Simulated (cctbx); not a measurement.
# Structure factors of BeTe: free atoms against the crystal

BeTe in the cubic space group F4̄3m, with a = 5.662 Å. Static structure factors of the conventional cell, from a PBE density from GPAW (a 450 eV cutoff and 7 × 7 × 7 k-points), are set against those of free spherical atoms at the same places. The geometry is the one relaxed with PBE. The right panel gives the relative changes of the structure factors for X-rays and for electrons, without the weakest reflections.

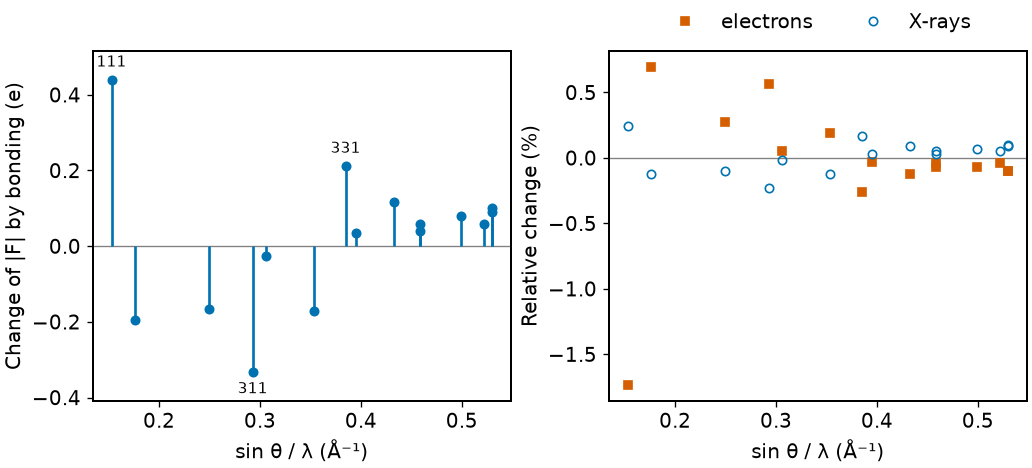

Among the reflections shown the largest change is on 111: |F| goes from 179.00 to 179.44 e, a change of +0.2 %. Electrons feel the nuclei and the electrons together, and at low angles the two nearly cancel, so the same change of density weighs more: for electrons the structure factor of 111 changes by −1.7 %, for X-rays by 0.2 %.

Unless a measurement is named, the values are calculated.

Wall times in the study that this comes from, which may hold more runs than are used here (BeTe), all on 1 thread of Intel Xeon at 2.80GHz (Skylake/Cascade Lake), shared host:

| program | run | level | atoms | k-mesh | cutoff | wall time |
| --- | --- | --- | --- | --- | --- | --- |
| GPAW | SCF and density | PBE | 2 | 7×7×7 | 450 eV | 9.2 s |
| cctbx | structure factors | – | – | – | – | 0.47 s |

Each time is that of one step. Some steps read the files of earlier runs, which need not all be listed here.
